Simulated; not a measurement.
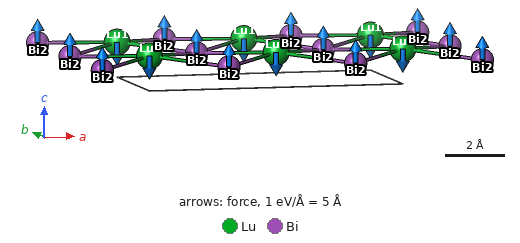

Starting geometry of a slab of composition LuBi with the computed forces as blue arrows. The picture is a ball-and-stick view of the 2 × 1 repeat of the cell, outlined in the plane, without the vacuum, seen slightly off an axis.

All numbers below come from DFT PBE+D3(BJ), scalar-relativistic, plane waves, PAW; settings changed.

Input
```yaml
crystal:
  lattice:
    - [4.450775, 0.0, 0.0]
    - [0.0, 4.450775, 0.0]
    - [0.0, 0.0, 28.0]
  atoms:
    - { symbol: Lu, position: [0.0, 0.0, 0.5035714286] }
    - { symbol: Bi, position: [0.5, 0.5, 0.4964285714] }
  periodic: [true, true, false]
basis:
  ecutwfc: 420
kpoints:
  mp_grid: { grid: [10, 10, 1] }
hamiltonian:
  xc: pbe
  dispersion: d3bj
scf:
  occupations: { method: gaussian, width: 0.1 }
output:
  forces: true
  eigenvalues: true
  stress: true
relax:
  adjacent_minimum: "off"
  f_tol: 0.05
  max_steps: 80
  cell: { stress_2d_tol: 0.02 }
  max_displacement: 0.5
```

Command:
```bash
dft run input.yaml --threads 2 --pin off --max-ram 5632MiB --backend cpu --events-out ev --progress --plain --runs-dir out
```

### What follows when this structure is relaxed?

It isn't relaxed: the largest force vector, on Bi atoms, is 0.17 eV/Å. The atoms end up moving mostly along the starting forces (cosine between the two patterns 1.00). After 4 accepted moves (5 points after the start) the energy has fallen by 0.230 eV per cell of the calculation. Largest force component: 0.17 eV/Å at the start, 0.0006 eV/Å at the end. The SCF was repeated once at an unchanged geometry on a basis and grid sized afresh for the cell, which shifted the energy by 1.3 meV per cell of the calculation at most. The largest moves relative to the cell and the layer's centre, 0.099 Å, are those of Lu1 and Bi2. Lu1 goes along the normal (−c). By element the largest moves are Lu 0.099 Å, Bi 0.099 Å. In the plane the drawn cell goes a 8.902 → 8.444 Å (−5.1 %), b 4.451 → 4.222 Å (−5.1 %). Among the contacts that change: Lu1–Bi2 3.154 → 2.985 Å. Bond angles that change, for instance: Bi2–Lu1–Bi2 172.7° → 179.9°, Lu1–Bi2–Lu1 172.7° → 179.9°. Cost: 97 s on 2 threads of Arm Neoverse V1, with other jobs on the host, peak memory 0.76 GiB.
